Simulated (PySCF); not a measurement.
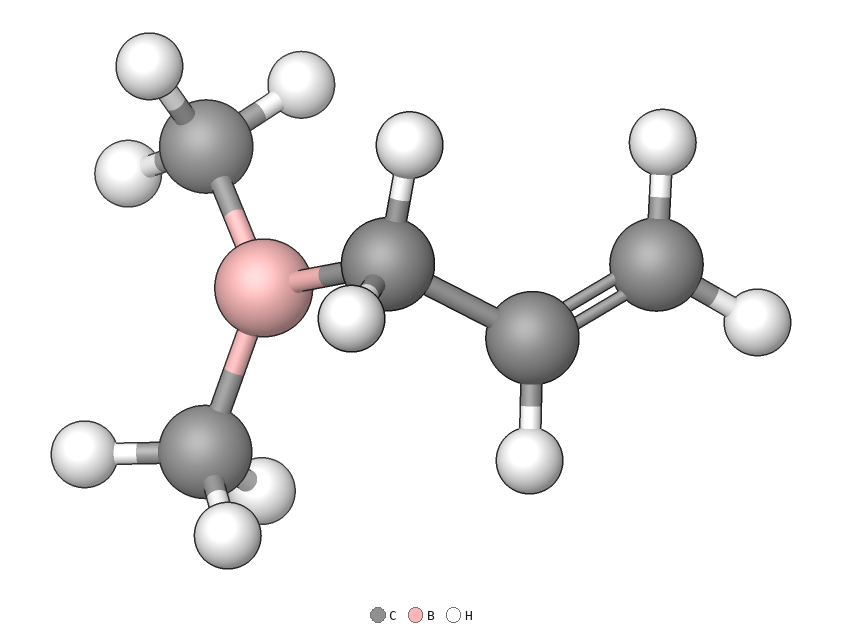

Ball-and-stick drawing of a structure.

The computed structure is the end point of a GFN2-xTB optimisation. No frequency run is at hand to confirm it as a minimum.

Question: Give the formula.

Answer: C5H11B, 17 atoms: 5 carbon, 11 hydrogen and 1 boron.

Question: Write the SMILES.

Answer: C=CCB(C)C

Question: Give the symmetry (Schoenflies symbol).

Answer: C1.

More results for the same structure follow; atom numbers are the same in all pictures, views and colours differ.

### Spin–spin coupling

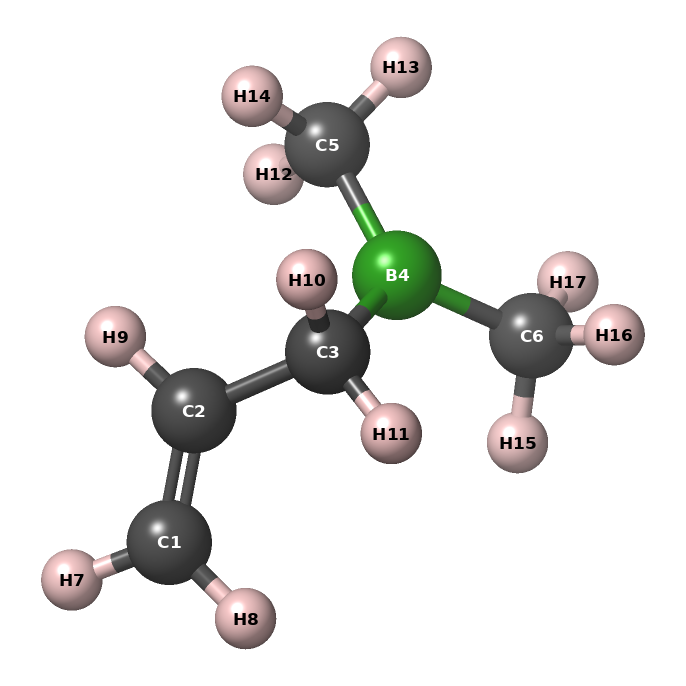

No frequency run is at hand to confirm it as a minimum. Level of theory: B3LYP/pcJ-1 indirect spin-spin coupling, non-relativistic, gas phase (PySCF 2.14.0). Isotopes: 11B, 13C, 1H.

Give the spin–spin coupling constants of these pairs, with the number of bonds between them: B4/C5, B4/H10, B4/H15, B4/H12, B4/H9.

```csv
pair,bonds apart,J (Hz)
"B4, C5",1,51.4
"B4, H10",2,−6.8
"B4, H15",2,−4.6
"B4, H12",2,−4.4
"B4, H9",3,1.6
```

### Electronic properties

No frequency run is at hand to confirm it as a minimum. Method: B3LYP/pcJ-1, gas phase (PySCF 2.14.0).

Question: Estimate the dipole moment.

Answer: 0.43 D.

Question: Give the HOMO energy (Kohn–Sham orbital) at this level.

Answer: −6.85 eV.

Question: Give the LUMO energy (Kohn–Sham orbital) at this level.

Answer: −0.72 eV.

### Quadrupole coupling

No frequency run is at hand to confirm it as a minimum. Electric field gradients from the ground-state density, B3LYP/pcJ-1 (PySCF 2.14.0), non-relativistic apart from any core potentials.

Give the largest field-gradient component, the quadrupole coupling constant and the asymmetry for 11B at B4 (Q = 40.59 mb).

```csv
atom,V_zz (a.u.),e²qQ/h (MHz),η
B4,0.577,5.50,0.04
```

The geometry is semi-empirical. Around B such bond lengths and angles can be off by a tenth of an ångström or more and by several degrees, and values that hang on the shape move with them.

Time and hardware: the B3LYP/pcJ-1 indirect spin-spin coupling run behind this (17 atoms in its input) took 2 min (wall time) on one thread (processor not recorded).
